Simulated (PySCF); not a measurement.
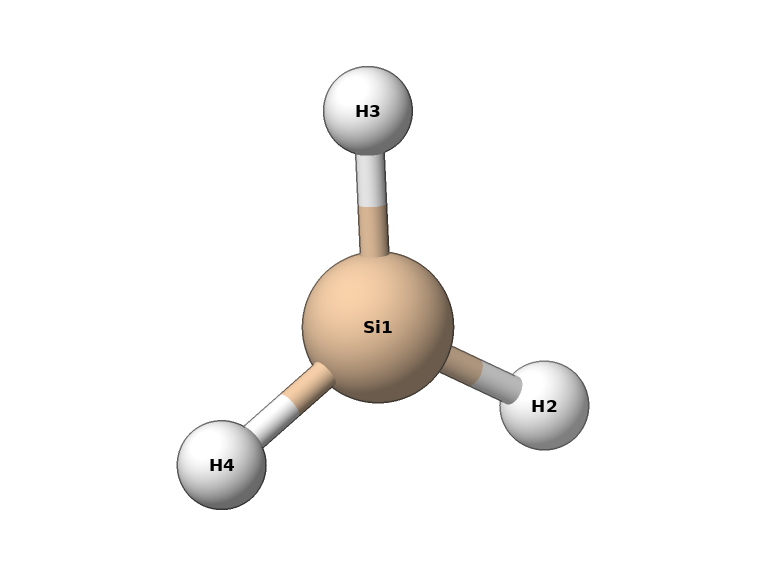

The atoms are numbered. State: charge +1, singlet. The computed structure is the end point of a PBE0-D3(BJ)/def2-SVP optimisation. No frequency run is at hand to confirm it as a minimum.

### Describe the coordination of atom 1.

Si1 has 3 neighbours (H2 at 1.48, H3 at 1.48, H4 at 1.48 Å); the arrangement is trigonal planar.

Run time: the PBE0-D3(BJ)/def2-SVP geometry optimisation behind this (4 atoms in its input) took 0.8 s of wall time on one thread (processor not recorded).
